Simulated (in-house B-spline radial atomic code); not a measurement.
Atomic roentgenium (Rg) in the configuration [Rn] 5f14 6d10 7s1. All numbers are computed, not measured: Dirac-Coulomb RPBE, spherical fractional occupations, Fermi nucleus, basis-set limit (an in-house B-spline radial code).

```
Z = 111
electrons = 111.0
configuration = [Rn] 5f14 6d10 7s1
hamiltonian = dirac
method = rpbe,pbe
spin_polarised = False
nucleus = fermi
rms_radius = 6.0522139476378785
mass_number = 282
atomic_mass = 282.169343
speed_of_light = 137.035999084
```

Wanted: the large and small radial components of the 6d5/2 spinor.

The spinor has κ = −3: the large component has l = 2 and 3 radial nodes (r = 0.123, 0.312 and 0.738 bohr), the small one has l = 3. The small component carries 0.018 % of the norm; ⟨r⟩ = 1.94 bohr and the eigenvalue is −5.38 eV.

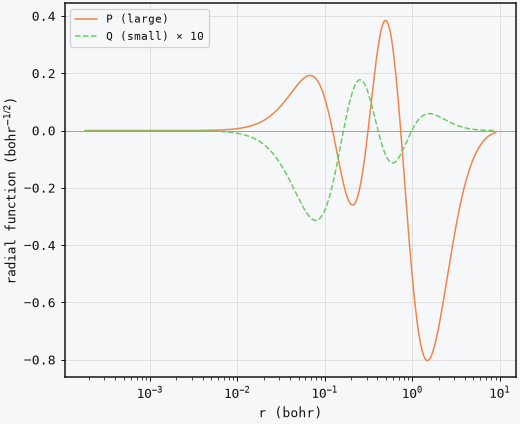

The calculation behind this took 3.3 s of wall time on one thread (processor not recorded).
